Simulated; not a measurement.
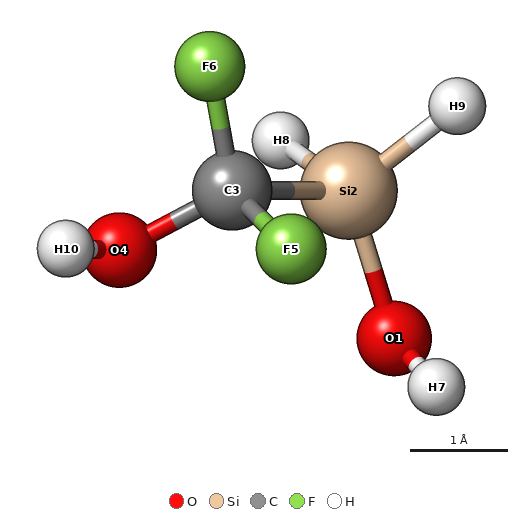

Figure 1. The input geometry (ball-and-stick view, seen at a tilt; atoms are numbered from 1 in the order of the input).

## CH4F2O2Si: single-point calculation

The run: single-point calculation of CH4F2O2Si. Method and program: RKS BHLYP/def2-TZVP.

The geometry comes from this level: PBE0-D4/def2-TZVP.

**Input**
```yaml
crystal:
  periodic: [false, false, false]
  atoms:
    - {symbol: O, position_ang: [-1.059272, -1.747070, 0.380529]}
    - {symbol: Si, position_ang: [-0.168313, -0.512699, 0.981681]}
    - {symbol: C, position_ang: [0.346286, 0.685019, -0.437811]}
    - {symbol: O, position_ang: [1.188605, 0.112195, -1.321978]}
    - {symbol: F, position_ang: [-0.783616, 1.129912, -1.091852]}
    - {symbol: F, position_ang: [0.905804, 1.825435, 0.076992]}
    - {symbol: H, position_ang: [-1.865829, -1.533334, -0.091323]}
    - {symbol: H, position_ang: [1.044865, -1.096125, 1.587644]}
    - {symbol: H, position_ang: [-0.921557, 0.334958, 1.938428]}
    - {symbol: H, position_ang: [1.396328, 0.750509, -2.019209]}
basis:
  gaussian: {orbitals: def2-TZVP}
hamiltonian: {xc: {name: BHLYP}}
scf: {max_iter: 3}
```

Command:
```bash
dft run in.yaml --threads 4 --pin off --events-out ev --progress --plain --max-ram 10444MiB
```

**The program's output**
```
Error: invalid value for `basis.gaussian`: such a run doesn't read scf.max_iter; remove what it names
```

**Outcome**

- outcome: refused by the program
- hardware: 4 threads of Arm Neoverse V2, 23 GiB of memory available, shared host

**What went wrong**

A setting was made wrong on purpose: key. The program refused the input: “invalid value for `basis.gaussian`: such a run doesn't read scf.max_iter; remove what it names”

Time and hardware: the run behind this (10 atoms in its input) lasted 0.05 s of wall time on 4 threads of Arm Neoverse V2. The machine was shared with other jobs. The program was a development build.
